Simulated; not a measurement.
# Counting the atoms in a cell of SnPt

SnPt in the cubic space group F4̄3m, a = 5.907 Å. This is the relaxed structure, by LDA.

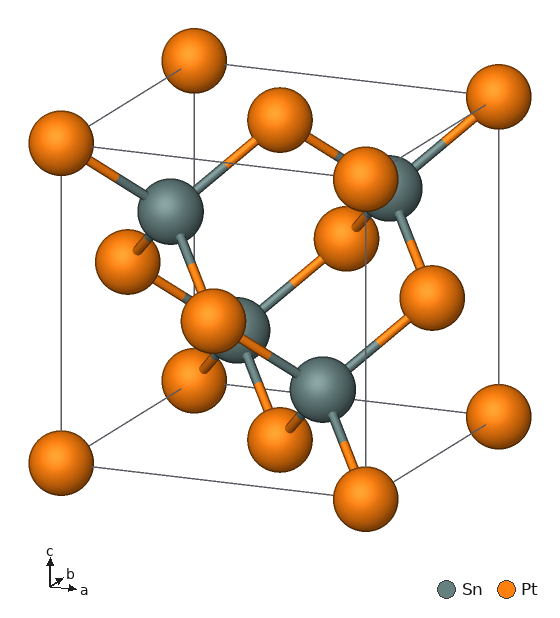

An atom on a face belongs half to this cell, one on an edge a quarter and one at a corner an eighth, since the neighbouring cells share it. That gives:

```
element        place  drawn  share of each  atoms
     Sn       inside      4              1      4
     Pt  at a corner      8            1/8      1
     Pt    on a face      6            1/2      3
```

So the cell holds 4 Sn and 4 Pt, which is four formula units of SnPt.

Its volume is 206.08 Å³ and the atoms in it weigh 1255.18 u, so the density is 1255.18 × 1.6605 / 206.08 = 10.11 g/cm³.

The structure was constructed for the calculation and doesn't come from an experiment.

Measured cost: 4 s on 4 threads of Arm Neoverse V2, shared host (cell relaxation, LDA, SnPt, 2 atoms, k-mesh 12×12×12, cutoff 420 eV).
